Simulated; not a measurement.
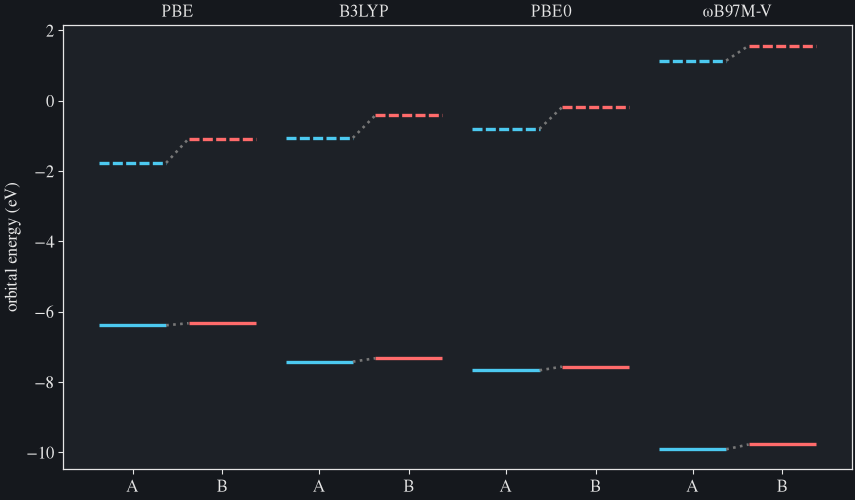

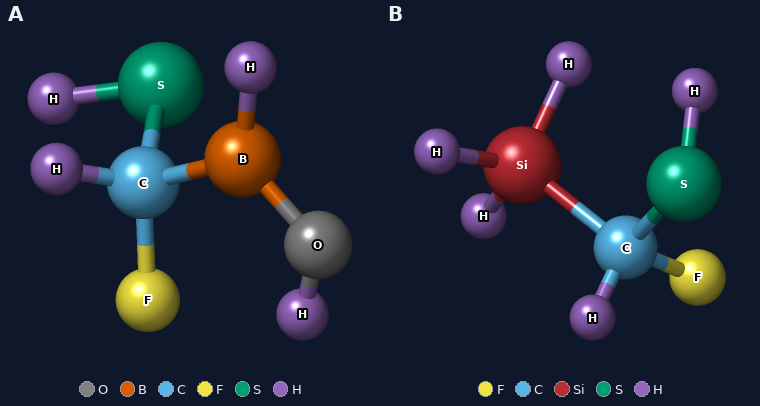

One change: A, CH₄BFOS (SMILES OB[C@H](F)S), becomes B, CH₅FSSi (SMILES F[C@H]([SiH3])S). BH₂O (bound through B) on C is replaced by SiH₃. HOMO (solid) and LUMO (dashed) computed in def2-TZVPP at PBE0-D4/def2-TZVP geometries, both minima by their frequencies, gas phase. Empty levels above zero depend strongly on the basis.

Q: What does the change do to HOMO and LUMO?

A: PBE: the HOMO rises by 0.06 eV, the LUMO rises by 0.69 eV, and the separation goes from 4.62 to 5.25 eV. B3LYP: the HOMO rises by 0.10 eV, the LUMO rises by 0.64 eV, and the separation goes from 6.36 to 6.91 eV. PBE0: the HOMO rises by 0.10 eV, the LUMO rises by 0.61 eV, and the separation goes from 6.87 to 7.38 eV. ωB97M-V: the HOMO rises by 0.14 eV, the LUMO rises by 0.42 eV, and the separation goes from 11.05 to 11.34 eV.

Q: Do the functionals agree on the effect?

A: They agree on the direction for both levels; the HOMO shift lies between 0.06 and 0.14 eV and the LUMO shift between 0.42 and 0.69 eV, while the separations themselves differ by up to 6.4 eV between functionals.

Caveats: one conformer of each flexible molecule.
